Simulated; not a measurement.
**Ligand exchange: C2H3BrF2 + C2H3B → C2H4BrF + C2H2BF**

Species: C2H3BrF2 `FCC(F)Br`, singlet; C2H3B `BC#C`, singlet; C2H4BrF `CC(F)Br`, singlet; C2H2BF `C#CBF`, singlet. The partners trade F for H: C–F and B–H bonds give way to C–H and B–F.

Shapes, held fixed at every level: PBE0-D4/def2-TZVP. Flexible molecules stand in one conformer, not always the lowest. Programs: an electronic-structure code. Electronic energies: no zero-point or thermal term.

```json
{"level": "PBE-D4/def2-TZVPP", "kind": "GGA", "ΔE (kJ/mol)": "-232.2", "less CCSD(T)/def2-TZVPP": "+7.3"}
{"level": "B3LYP-D4/def2-TZVPP", "kind": "global hybrid", "ΔE (kJ/mol)": "-234.1", "less CCSD(T)/def2-TZVPP": "+5.4"}
{"level": "PBE0-D4/def2-TZVPP", "kind": "global hybrid", "ΔE (kJ/mol)": "-234.5", "less CCSD(T)/def2-TZVPP": "+5.0"}
{"level": "wB97X-V/def2-TZVPP", "kind": "range-separated hybrid", "ΔE (kJ/mol)": "-231.6", "less CCSD(T)/def2-TZVPP": "+7.9"}
{"level": "MP2/def2-TZVPP", "kind": "perturbation theory", "ΔE (kJ/mol)": "-248.3", "less CCSD(T)/def2-TZVPP": "-8.8"}
{"level": "CCSD/def2-TZVPP", "kind": "coupled cluster or CI", "ΔE (kJ/mol)": "-238.9", "less CCSD(T)/def2-TZVPP": "+0.6"}
{"level": "CCSD(T)/def2-TZVPP", "kind": "coupled cluster or CI", "ΔE (kJ/mol)": "-239.5", "less CCSD(T)/def2-TZVPP": "0.0"}
```

The highest level, CCSD(T)/def2-TZVPP, gives ΔE = -239.5 kJ/mol; the levels span -248.3 to -231.6. The column of differences is taken from that level and isn't an error. No measured value is set beside it here. Relativity is left out for Br. Outer-core shells of Br are correlated in most correlated rows, in sets that cover them unevenly.

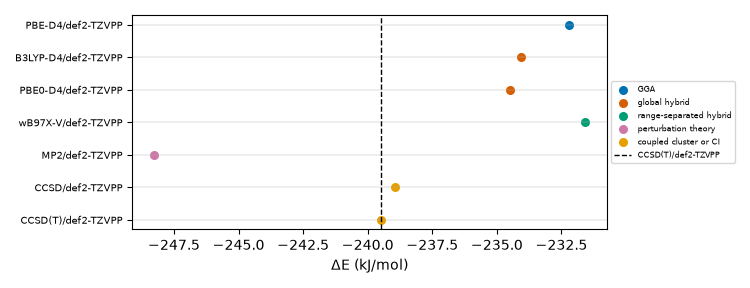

The values of the table, level by level.

Cost: 22 timed runs behind this (inputs of 6 to 8 atoms) took 1.2 s to 2.4 min of wall time each (median 3.9 s), on 2 to 4 threads of AMD EPYC 7B13 (where recorded). For example: PBE0-D4/def2-TZVPP single point (4 runs), 1.3 to 3.4 s each on 2 to 4 threads; PBE0-D4/def2-TZVP vibrational analysis (2 runs), 37 s to 2.1 min each on 2 threads. Each time covers all that its run computed. Some hosts were shared, so the times are rough. The program was a development build.
